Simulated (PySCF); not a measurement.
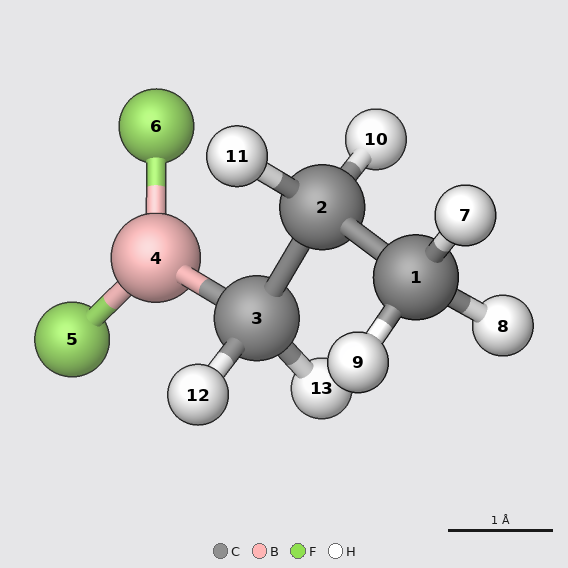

Numbered structure. Geometry: a frame of a GFN2-xTB molecular-dynamics simulation, not a minimum.

Give the bond lengths.

| bond | length (Å) | order |
| --- | --- | --- |
| C1–C2 | 1.459 | single |
| C1–H7 | 1.085 | single |
| C1–H8 | 1.111 | single |
| C1–H9 | 1.043 | single |
| C2–C3 | 1.574 | single |
| C2–H10 | 1.118 | single |
| C2–H11 | 1.149 | single |
| C3–B4 | 1.540 | single |
| C3–H12 | 1.140 | single |
| C3–H13 | 1.101 | single |
| B4–F5 | 1.353 | single |
| B4–F6 | 1.344 | single |

Time and hardware: the PBE0/pcSseg-1 NMR shielding run behind this (13 atoms in its input) took 28 s of wall time on one thread (processor not recorded).
